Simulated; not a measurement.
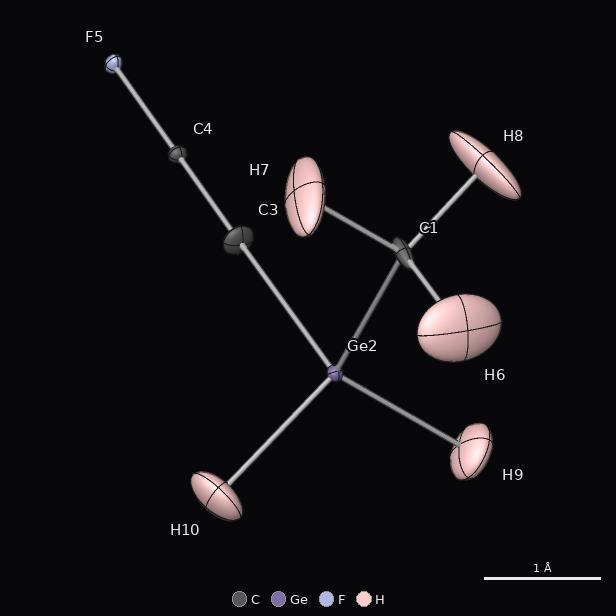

Displacement ellipsoids at the 50 % level, from the internal vibrations of the free molecule (harmonic, no overall translation or rotation; no half-axis is drawn under 0.075 Å). Vibrations computed with RKS PBE0-D4/def2-TZVP. Temperature: 100 K.

List U_eq and the three principal root-mean-square amplitudes for each kind of atom.

```
   atom  U_eq (Å²)   rms amplitudes (Å)
     C1     0.0049  0.022, 0.042, 0.111
    Ge2    0.00025  0.009, 0.012, 0.023
     C3     0.0063  0.034, 0.093, 0.095
     C4     0.0024  0.036, 0.054, 0.056
     F5     0.0027  0.035, 0.045, 0.069
     H6     0.0394  0.103, 0.191, 0.267
 H7, H8     0.0361  0.084, 0.144, 0.284
H9, H10     0.0220  0.088, 0.159, 0.181
```

Run time: the PBE0-D4/def2-TZVP vibrational analysis behind this (10 atoms in its input) needed 80 s on 4 threads of Intel Xeon 6975P-C. The host was shared with other jobs. The program was a development build.
